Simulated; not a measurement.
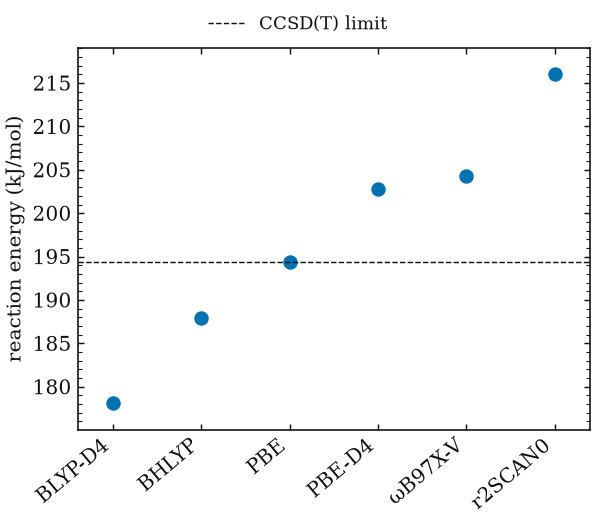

Electronic reaction energy of CH₆F₂Si₂ (FC[SiH2][SiH2]F) → CH₅FSi (FC[SiH3]) + SiHF (F[SiH]) [singlet] (SMILES in brackets) at several levels (functionals in def2-TZVPP unless a basis is named), isolated molecules at PBE0-D4 triple-zeta geometries, minima by their frequencies, no zero-point or thermal terms. The line is frozen-core CCSD(T) at the basis limit (MP2 extrapolated from triple and quadruple zeta, plus CCSD(T) less MP2 in a smaller set). No dispersion term is added to BHLYP, PBE and r2SCAN0. The limit lies 6.1 kJ/mol from CCSD(T)/def2-TZVPP, so the line itself is uncertain by a part of that.

### What do zero-point energy and temperature add?

Zero-point change −11.4 kJ/mol; at 298.15 K and 1 bar the CCSD(T) limit plus thermal terms gives an enthalpy of reaction of 185.0 and a free energy of 139.4 kJ/mol (harmonic PBE0-D4 modes, ideal gas).

### What range do the values span, the line included?

From 178.1 kJ/mol (BLYP-D4) to 216.0 kJ/mol (r2SCAN0).

Known limits of this run: one conformer of each flexible molecule.
